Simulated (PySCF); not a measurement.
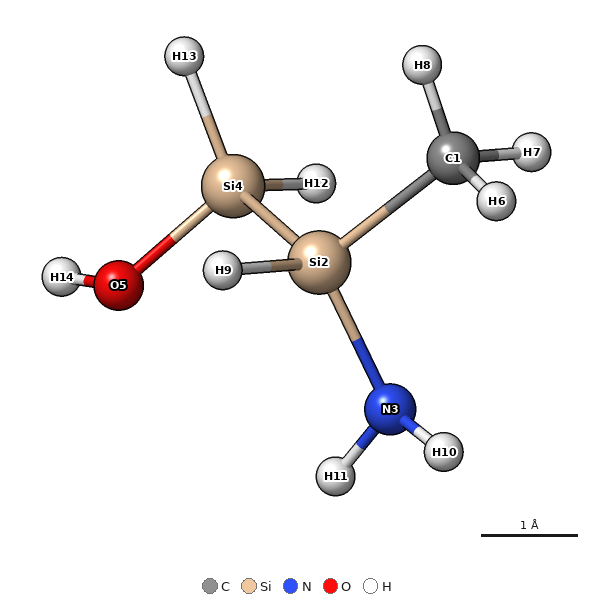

**Figure 1.** The input geometry (ball-and-stick view, seen at a tilt; atoms are numbered from 1 in the order of the input).

## Geometry relaxation of CH9NOSi2

System: CH9NOSi2.
Method: PBE0-D3(BJ)/def2-SVP geometry optimisation, gas phase (PySCF 2.14.0).

### What the program printed
```
step   0  E = -751.79333147  max force = 0.035942
step   1  E = -751.80377101  max force = 0.007287
step   2  E = -751.80444271  max force = 0.001851
step   3  E = -751.80457160  max force = 0.000737
step   4  E = -751.80465813  max force = 0.001484
step   5  E = -751.80485725  max force = 0.002477
step   6  E = -751.80502333  max force = 0.002054
step   7  E = -751.80531606  max force = 0.000993
step   8  E = -751.80542197  max force = 0.000767
step   9  E = -751.80547999  max force = 0.001025
step  10  E = -751.80552246  max force = 0.000675
step  11  E = -751.80553883  max force = 0.000613
step  12  E = -751.80554477  max force = 0.000287
optimisation converged
```

### Trajectory as extended XYZ (Å, eV, eV/Å), 13 frames, from step=0 to step=12
```
14
Properties=species:S:1:pos:R:3:forces:R:3 step=0 energy=-20457.33855
C    -1.8876   -0.8411    0.0996   -0.4068   1.8482  -0.0596
Si   -0.4138    0.0950    0.8140   -0.9815  -0.0296  -0.2050
N    -0.6658    1.7497    0.3553    1.2322   0.0603  -0.2512
Si    1.6091   -0.5926   -0.1097   -1.3832  -0.6043  -0.4278
O     2.6601    0.2780    0.7300    0.5557   1.6509   1.6330
H    -2.8404   -0.4384    0.5145    0.3714  -0.1855   0.0054
H    -1.9576   -0.6986   -0.9817    0.1237   0.0202  -0.3101
H    -1.8425   -1.8734    0.3022    0.0148  -1.8137   0.3918
H    -0.4825   -0.1032    2.3056    0.2939  -0.1900   0.0095
H    -1.5402    2.1892    0.5398   -0.8563   0.3105   0.2075
H     0.0876    2.4067    0.5495   -0.0892  -0.0701  -0.0615
H     1.8180   -0.3568   -1.5332   -0.2042   0.1744  -0.8981
H     1.8624   -2.0124    0.0644    0.0197  -1.0424   0.1509
H     3.5859    0.1828    0.6219    1.3097  -0.1289  -0.1847
14
Properties=species:S:1:pos:R:3:forces:R:3 step=1 energy=-20457.62262
C    -1.8980   -0.8749   -0.0722    0.0508  -0.3747  -0.0253
Si   -0.5162    0.0911    0.7581    0.1874  -0.0647   0.0953
N    -0.6652    1.7737    0.3321   -0.2529   0.0928   0.1080
Si    1.6340   -0.5306    0.0527    0.1355   0.0530   0.0268
O     2.7332    0.4010    0.9373   -0.2336  -0.1177  -0.1309
H    -2.8824   -0.5400    0.2900   -0.0109   0.0505   0.0424
H    -1.8794   -0.7382   -1.1630    0.0160   0.0172  -0.0454
H    -1.8279   -1.9638    0.1417    0.0374   0.3566  -0.0306
H    -0.5715   -0.2342    2.2287   -0.0728   0.0562   0.0308
H    -1.5524    2.2323    0.5407    0.1604  -0.0453  -0.0478
H     0.0997    2.3868    0.5986    0.0160  -0.0163  -0.0116
H     1.7693   -0.2831   -1.4265    0.0807  -0.0193   0.0587
H     1.8628   -2.0057    0.2594    0.0438   0.0809   0.0097
H     3.6770    0.2736    0.7923   -0.1579  -0.0694  -0.0802
14
Properties=species:S:1:pos:R:3:forces:R:3 step=2 energy=-20457.64090
C    -1.8831   -0.8714   -0.0767   -0.0317  -0.0878  -0.0550
Si   -0.5139    0.0926    0.7690    0.0831   0.0035   0.0527
N    -0.6696    1.7766    0.3477   -0.0388   0.0190   0.0609
Si    1.6214   -0.5441    0.0484    0.0311   0.0291  -0.0171
O     2.7053    0.4018    0.9185   -0.0952   0.0084   0.0081
H    -2.8694   -0.5348    0.2826    0.0083   0.0056  -0.0013
H    -1.8537   -0.7330   -1.1685    0.0082   0.0106   0.0140
H    -1.8046   -1.9495    0.1412    0.0103   0.0555   0.0031
H    -0.5866   -0.2218    2.2425   -0.0334   0.0190  -0.0062
H    -1.5531    2.2367    0.5515    0.0224  -0.0023  -0.0086
H     0.0966    2.3887    0.6125    0.0134  -0.0085  -0.0141
H     1.7796   -0.3081   -1.4274    0.0117  -0.0296  -0.0022
H     1.8723   -2.0090    0.2734    0.0076   0.0038   0.0095
H     3.6421    0.2631    0.7552    0.0029  -0.0265  -0.0437
14
Properties=species:S:1:pos:R:3:forces:R:3 step=3 energy=-20457.64441
C    -1.8772   -0.8705   -0.0820   -0.0125   0.0331  -0.0166
Si   -0.5136    0.0927    0.7775   -0.0009   0.0129   0.0076
N    -0.6650    1.7791    0.3641    0.0194  -0.0017   0.0287
Si    1.6134   -0.5520    0.0483   -0.0292  -0.0061  -0.0328
O     2.6907    0.4123    0.8999    0.0148   0.0379   0.0329
H    -2.8659   -0.5342    0.2703   -0.0011  -0.0047  -0.0068
H    -1.8366   -0.7282   -1.1725    0.0050   0.0036   0.0049
H    -1.7962   -1.9455    0.1364    0.0020  -0.0362   0.0089
H    -0.5991   -0.2159    2.2510   -0.0142  -0.0126  -0.0060
H    -1.5450    2.2442    0.5664   -0.0082   0.0074   0.0044
H     0.1062    2.3861    0.6264    0.0067  -0.0079  -0.0138
H     1.7727   -0.3390   -1.4305   -0.0099  -0.0250  -0.0100
H     1.8741   -2.0116    0.2933    0.0027  -0.0061   0.0130
H     3.6244    0.2705    0.7212    0.0253   0.0053  -0.0144
14
Properties=species:S:1:pos:R:3:forces:R:3 step=4 energy=-20457.64676
C    -1.8750   -0.8681   -0.0876    0.0058   0.0763   0.0077
Si   -0.5157    0.0905    0.7866   -0.0445   0.0137  -0.0125
N    -0.6565    1.7797    0.3826    0.0346  -0.0125   0.0051
Si    1.6062   -0.5600    0.0512   -0.0424  -0.0197  -0.0225
O     2.6819    0.4297    0.8744    0.0661   0.0324   0.0200
H    -2.8668   -0.5326    0.2561   -0.0033  -0.0087  -0.0066
H    -1.8219   -0.7202   -1.1767    0.0002  -0.0044  -0.0009
H    -1.7943   -1.9432    0.1285   -0.0044  -0.0550   0.0051
H    -0.6135   -0.2184    2.2589   -0.0022  -0.0313  -0.0056
H    -1.5315    2.2531    0.5857   -0.0144   0.0100   0.0105
H     0.1224    2.3783    0.6410    0.0049  -0.0042  -0.0111
H     1.7564   -0.3792   -1.4328   -0.0194  -0.0170  -0.0102
H     1.8782   -2.0129    0.3230    0.0030  -0.0032   0.0170
H     3.6133    0.2913    0.6792    0.0160   0.0235   0.0039
14
Properties=species:S:1:pos:R:3:forces:R:3 step=5 energy=-20457.65218
C    -1.8735   -0.8580   -0.1045    0.0430   0.1274   0.0481
Si   -0.5249    0.0789    0.8142   -0.1133   0.0130  -0.0425
N    -0.6258    1.7763    0.4394    0.0483  -0.0283  -0.0438
Si    1.5867   -0.5837    0.0653   -0.0315  -0.0317   0.0199
O     2.6580    0.4911    0.7837    0.1172  -0.0125  -0.0244
H    -2.8737   -0.5231    0.2136   -0.0064  -0.0104  -0.0005
H    -1.7842   -0.6925   -1.1885   -0.0109  -0.0195  -0.0115
H    -1.7994   -1.9357    0.1001   -0.0169  -0.0631  -0.0067
H    -0.6576   -0.2411    2.2807    0.0178  -0.0626  -0.0050
H    -1.4819    2.2787    0.6497   -0.0184   0.0143   0.0211
H     0.1795    2.3450    0.6831    0.0049   0.0051  -0.0059
H     1.6968   -0.5118   -1.4314   -0.0330   0.0039  -0.0093
H     1.9024   -2.0079    0.4277    0.0091   0.0099   0.0233
H     3.5808    0.3718    0.5367   -0.0102   0.0545   0.0372
14
Properties=species:S:1:pos:R:3:forces:R:3 step=6 energy=-20457.65670
C    -1.8786   -0.8459   -0.1174    0.0484   0.1037   0.0487
Si   -0.5339    0.0658    0.8320   -0.1056   0.0105  -0.0416
N    -0.5964    1.7687    0.4785    0.0324  -0.0260  -0.0516
Si    1.5756   -0.6014    0.0806    0.0014  -0.0229   0.0409
O     2.6384    0.5372    0.7127    0.0840  -0.0429  -0.0489
H    -2.8822   -0.5075    0.1854   -0.0058  -0.0049   0.0056
H    -1.7670   -0.6680   -1.1975   -0.0148  -0.0202  -0.0134
H    -1.8165   -1.9274    0.0747   -0.0186  -0.0380  -0.0106
H    -0.6898   -0.2726    2.2919    0.0187  -0.0578  -0.0039
H    -1.4343    2.2965    0.6993   -0.0088   0.0122   0.0219
H     0.2313    2.3105    0.7076    0.0068   0.0056  -0.0041
H     1.6503   -0.6130   -1.4203   -0.0275   0.0123  -0.0048
H     1.9329   -1.9958    0.5137    0.0122   0.0161   0.0193
H     3.5535    0.4409    0.4288   -0.0227   0.0523   0.0426
14
Properties=species:S:1:pos:R:3:forces:R:3 step=7 energy=-20457.66467
C    -1.8981   -0.8128   -0.1416    0.0230   0.0124   0.0125
Si   -0.5520    0.0352    0.8598   -0.0347   0.0012  -0.0150
N    -0.5282    1.7450    0.5473   -0.0197  -0.0032  -0.0267
Si    1.5603   -0.6375    0.1155    0.0511   0.0023   0.0299
O     2.5867    0.6172    0.5723    0.0003  -0.0488  -0.0441
H    -2.9015   -0.4581    0.1417   -0.0022   0.0078   0.0137
H    -1.7534   -0.6143   -1.2144   -0.0163  -0.0101  -0.0075
H    -1.8707   -1.9023    0.0227   -0.0123   0.0170  -0.0076
H    -0.7493   -0.3474    2.3037    0.0060  -0.0215  -0.0006
H    -1.3210    2.3263    0.7984    0.0097  -0.0004   0.0143
H     0.3452    2.2262    0.7401    0.0108  -0.0018  -0.0072
H     1.5713   -0.8091   -1.3783   -0.0017   0.0115   0.0019
H     2.0121   -1.9539    0.6814    0.0106   0.0150   0.0058
H     3.4819    0.5735    0.2213   -0.0244   0.0186   0.0308
14
Properties=species:S:1:pos:R:3:forces:R:3 step=8 energy=-20457.66755
C    -1.9155   -0.7947   -0.1514    0.0015  -0.0247  -0.0105
Si   -0.5596    0.0155    0.8661    0.0181  -0.0096  -0.0056
N    -0.4937    1.7266    0.5737   -0.0375   0.0114  -0.0021
Si    1.5609   -0.6535    0.1313    0.0350   0.0095  -0.0003
O     2.5537    0.6542    0.5091   -0.0394  -0.0317  -0.0086
H    -2.9131   -0.4252    0.1347    0.0037   0.0130   0.0127
H    -1.7668   -0.5875   -1.2220   -0.0094   0.0014  -0.0003
H    -1.9116   -1.8870   -0.0019   -0.0045   0.0262  -0.0006
H    -0.7713   -0.3902    2.3019   -0.0030   0.0029   0.0007
H    -1.2596    2.3329    0.8484    0.0116  -0.0033   0.0082
H     0.4020    2.1756    0.7413    0.0111  -0.0050  -0.0100
H     1.5535   -0.8964   -1.3527    0.0137   0.0039   0.0030
H     2.0648   -1.9224    0.7567    0.0049   0.0096   0.0000
H     3.4396    0.6401    0.1347   -0.0058  -0.0037   0.0135
14
Properties=species:S:1:pos:R:3:forces:R:3 step=9 energy=-20457.66913
C    -1.9290   -0.7912   -0.1497   -0.0122  -0.0343  -0.0160
Si   -0.5580    0.0080    0.8547    0.0469  -0.0141  -0.0062
N    -0.4911    1.7192    0.5627   -0.0257   0.0141   0.0078
Si    1.5691   -0.6549    0.1260    0.0052   0.0085  -0.0101
O     2.5501    0.6536    0.5270   -0.0527   0.0083   0.0072
H    -2.9181   -0.4122    0.1543    0.0060   0.0100   0.0058
H    -1.7976   -0.5837   -1.2225    0.0001   0.0082   0.0044
H    -1.9353   -1.8835   -0.0024    0.0003   0.0178   0.0036
H    -0.7602   -0.4028    2.2906   -0.0077   0.0134   0.0029
H    -1.2515    2.3267    0.8498    0.0131  -0.0023   0.0044
H     0.4083    2.1650    0.7206    0.0029  -0.0079  -0.0033
H     1.5770   -0.8832   -1.3602    0.0171  -0.0034   0.0042
H     2.0760   -1.9239    0.7477   -0.0025  -0.0023  -0.0035
H     3.4433    0.6508    0.1714    0.0094  -0.0162  -0.0010
14
Properties=species:S:1:pos:R:3:forces:R:3 step=10 energy=-20457.67028
C    -1.9426   -0.7863   -0.1511   -0.0169  -0.0221  -0.0094
Si   -0.5563   -0.0026    0.8437    0.0340  -0.0063   0.0034
N    -0.4816    1.7095    0.5584   -0.0122   0.0094   0.0046
Si    1.5745   -0.6592    0.1212   -0.0192  -0.0091  -0.0193
O     2.5324    0.6618    0.5332   -0.0257   0.0347   0.0133
H    -2.9217   -0.3946    0.1691    0.0030   0.0042  -0.0029
H    -1.8241   -0.5758   -1.2247    0.0053   0.0081   0.0039
H    -1.9617   -1.8783   -0.0064    0.0026   0.0029   0.0030
H    -0.7537   -0.4165    2.2796   -0.0072   0.0114   0.0024
H    -1.2310    2.3220    0.8627    0.0045   0.0008   0.0048
H     0.4249    2.1449    0.7044    0.0044  -0.0053   0.0008
H     1.6020   -0.8871   -1.3646    0.0142  -0.0059   0.0035
H     2.0902   -1.9206    0.7500   -0.0020  -0.0068  -0.0041
H     3.4319    0.6707    0.1943    0.0153  -0.0161  -0.0040
14
Properties=species:S:1:pos:R:3:forces:R:3 step=11 energy=-20457.67073
C    -1.9486   -0.7844   -0.1529   -0.0073  -0.0033   0.0007
Si   -0.5557   -0.0069    0.8382    0.0055   0.0017   0.0066
N    -0.4769    1.7059    0.5577   -0.0013   0.0036  -0.0026
Si    1.5754   -0.6613    0.1173   -0.0182  -0.0166  -0.0129
O     2.5208    0.6666    0.5359    0.0021   0.0315   0.0059
H    -2.9233   -0.3864    0.1727    0.0001  -0.0001  -0.0056
H    -1.8334   -0.5720   -1.2264    0.0044   0.0031   0.0003
H    -1.9732   -1.8760   -0.0088    0.0019  -0.0041  -0.0001
H    -0.7523   -0.4197    2.2746   -0.0021   0.0024   0.0000
H    -1.2197    2.3210    0.8723    0.0007   0.0011   0.0059
H     0.4336    2.1347    0.6987    0.0021  -0.0024   0.0008
H     1.6179   -0.8908   -1.3676    0.0046  -0.0030   0.0014
H     2.0939   -1.9197    0.7503   -0.0003  -0.0046  -0.0018
H     3.4247    0.6770    0.2081    0.0078  -0.0093   0.0015
14
Properties=species:S:1:pos:R:3:forces:R:3 step=12 energy=-20457.67089
C    -1.9497   -0.7832   -0.1553    0.0014   0.0053   0.0034
Si   -0.5566   -0.0071    0.8371   -0.0079   0.0034   0.0051
N    -0.4750    1.7061    0.5595    0.0008  -0.0003  -0.0057
Si    1.5740   -0.6625    0.1163   -0.0077  -0.0121  -0.0028
O     2.5163    0.6685    0.5346    0.0087   0.0148  -0.0022
H    -2.9244   -0.3838    0.1686   -0.0013  -0.0012  -0.0043
H    -1.8320   -0.5698   -1.2283    0.0019  -0.0004  -0.0017
H    -1.9752   -1.8748   -0.0114    0.0006  -0.0036  -0.0017
H    -0.7545   -0.4193    2.2736    0.0010  -0.0026  -0.0013
H    -1.2144    2.3224    0.8796    0.0001   0.0012   0.0061
H     0.4377    2.1311    0.6990    0.0015   0.0001  -0.0001
H     1.6223   -0.8958   -1.3677   -0.0016   0.0003   0.0000
H     2.0928   -1.9192    0.7525    0.0005  -0.0009  -0.0002
H     3.4221    0.6756    0.2117    0.0021  -0.0039   0.0055
```

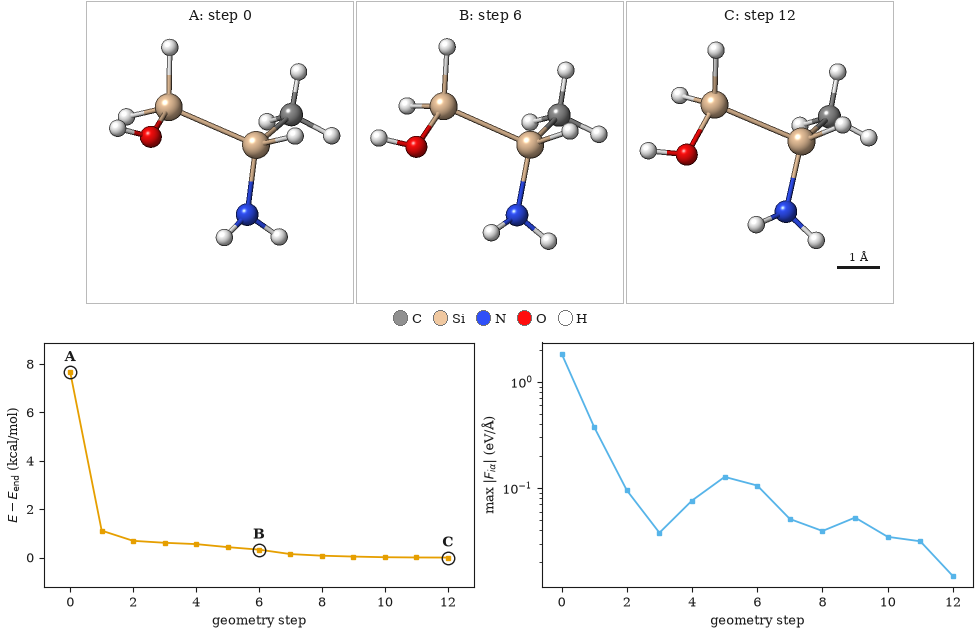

**Figure 2.** Frames of the relaxation (ball-and-stick view, seen at a tilt) above the curves, on which the letters mark them (steps are counted from 0).

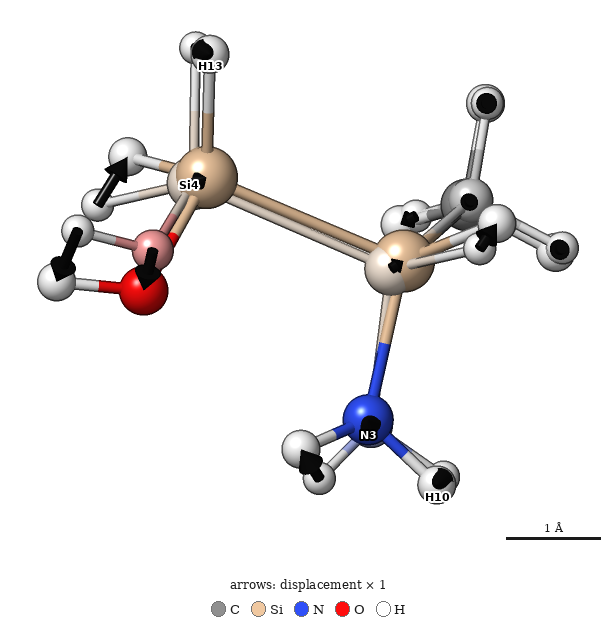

**Figure 3.** Start (faint) and end (solid) with the displacements as black arrows, at true length (ball-and-stick view, seen at a tilt). The two geometries are laid on each other by the best rigid fit. The energy falls by 7.66 kcal/mol in 12 geometry steps. Largest force component: 1.8 eV/Å at the start, 0.015 eV/Å at the end. H14 moves most after the best rigid fit: 0.77 Å. Largest moves by element: H 0.77 Å, O 0.53 Å, N 0.28 Å, Si 0.19 Å, C 0.19 Å. Among the contacts that change: Si4–O5 1.602 → 1.684 Å, Si4–H13 1.453 → 1.501 Å, C1–H8 1.053 → 1.101 Å, Si4–H12 1.458 → 1.503 Å. Among the angles that change: N3–Si2–Si4 107.6° → 100.6°, C1–Si2–N3 105.0° → 111.0°, Si2–Si4–H12 117.7° → 112.1°. (Atoms are counted from 1 in the order of the input.)

The run was set up as follows.

### Input
```
{"job": {"xc": "PBE0", "basis": "def2-SVP", "d3": "d3bj", "grid": 1, "shake": 0.01, "kind": "geom"}, "charge": 0, "multiplicity": 1}
C     -1.887620    -0.841110     0.099560
Si    -0.413790     0.094960     0.814040
N     -0.665770     1.749690     0.355280
Si     1.609090    -0.592620    -0.109660
O      2.660130     0.277970     0.730030
H     -2.840360    -0.438360     0.514460
H     -1.957620    -0.698580    -0.981670
H     -1.842470    -1.873350     0.302210
H     -0.482500    -0.103170     2.305610
H     -1.540170     2.189190     0.539760
H      0.087570     2.406680     0.549520
H      1.818010    -0.356830    -1.533190
H      1.862450    -2.012360     0.064390
H      3.585900     0.182810     0.621930
```

The first line tells a small driver script what to run in PySCF; the rest is the geometry in Å.

Launch command:
```bash
OMP_NUM_THREADS=1 python <driver script> task.json out
```

### Key numbers

| quantity | value |
| --- | --- |
| outcome | converged |
| total energy | −751.805545 hartree |
| dipole moment | 0.70 D |
| point group | C1 |
| hardware | 1 CPU thread, shared host |
| wall time | 58 s |
| peak memory | 0.52 GiB |

Hardware used: one thread of AMD EPYC 7R43. The machine was shared with other jobs.
